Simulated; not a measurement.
# Where the states of glassy 76SiO₂-24K₂O (mol %) lie

Glassy 76SiO₂-24K₂O (mol %). The cell has 114 atoms. It was melted and quenched with a classical force field, then relaxed with the functional used here. Calculated with the PBE functional (a plane-wave cutoff of 420 eV and the Γ point alone). The curves show what each element contributes.

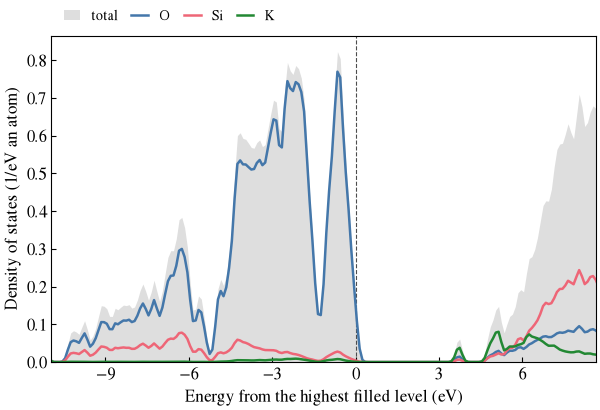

Filled and empty levels are 3.7 eV apart. Only the Γ point was run; other k-points may narrow this a little. The uppermost 1.5 eV of filled states are almost all O p. The coloured curves come from projections on atomic orbitals, which miss part of the empty states. The lone peak at 3.7 eV is a single level: the Γ point catches only the bottom of that band, and more k-points would fill the empty stretch above it. Gaps from PBE are as a rule too small. This cell is one sample of the disorder; single levels at the edges of the gap, and with them its width, differ from sample to sample.

Measured cost: 23 s on 4 threads of Intel Xeon Platinum 8488C (Sapphire Rapids), shared host (SCF and DOS, PBE, K18Si29O67, 114 atoms, k-mesh 1×1×1, cutoff 420 eV).
